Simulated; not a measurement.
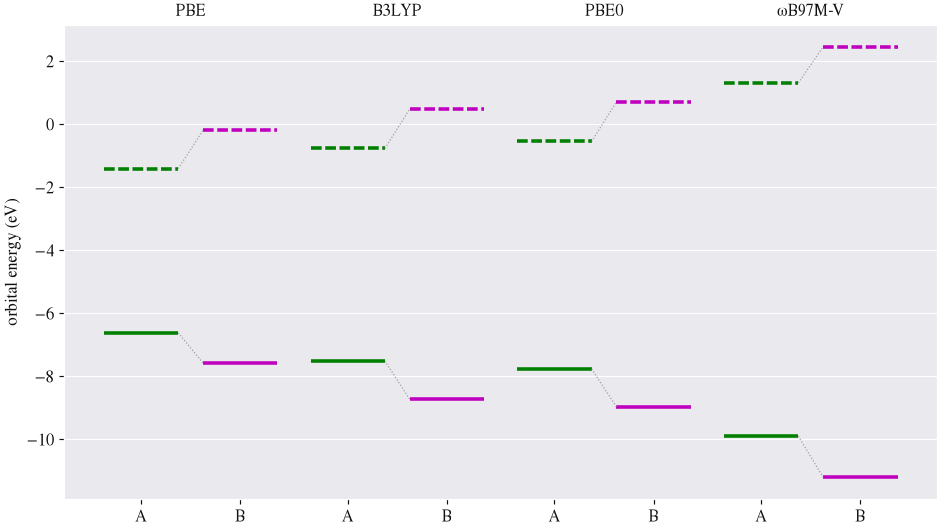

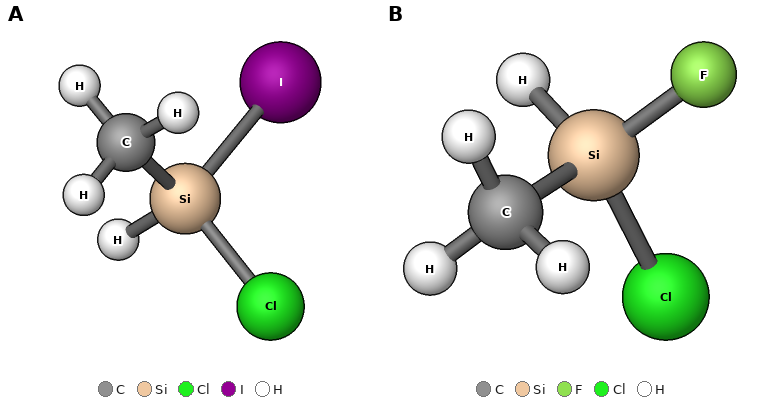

One change: A, CH₄ClISi (SMILES C[Si@H](Cl)I), becomes B, CH₄ClFSi (SMILES C[Si@@H](F)Cl). I on Si is replaced by F. HOMO (solid) and LUMO (dashed) computed in def2-TZVPP at PBE0-D4/def2-TZVP geometries, both minima by their frequencies, gas phase. Empty levels above zero depend strongly on the basis.

### What does the change do to HOMO and LUMO?

PBE: the HOMO falls by 0.96 eV, the LUMO rises by 1.21 eV, and the separation goes from 5.21 to 7.38 eV. B3LYP: the HOMO falls by 1.22 eV, the LUMO rises by 1.26 eV, and the separation goes from 6.74 to 9.22 eV. PBE0: the HOMO falls by 1.20 eV, the LUMO rises by 1.26 eV, and the separation goes from 7.22 to 9.67 eV. ωB97M-V: the HOMO falls by 1.30 eV, the LUMO rises by 1.14 eV, and the separation goes from 11.21 to 13.66 eV.

### Do the functionals agree on the effect?

They agree on the direction for both levels; the HOMO shift lies between −1.30 and −0.96 eV and the LUMO shift between 1.14 and 1.26 eV, while the separations themselves differ by up to 6.3 eV between functionals.

Known limits of this run: core potentials past krypton; spin-orbit coupling is left out, and with I it can shift these values.
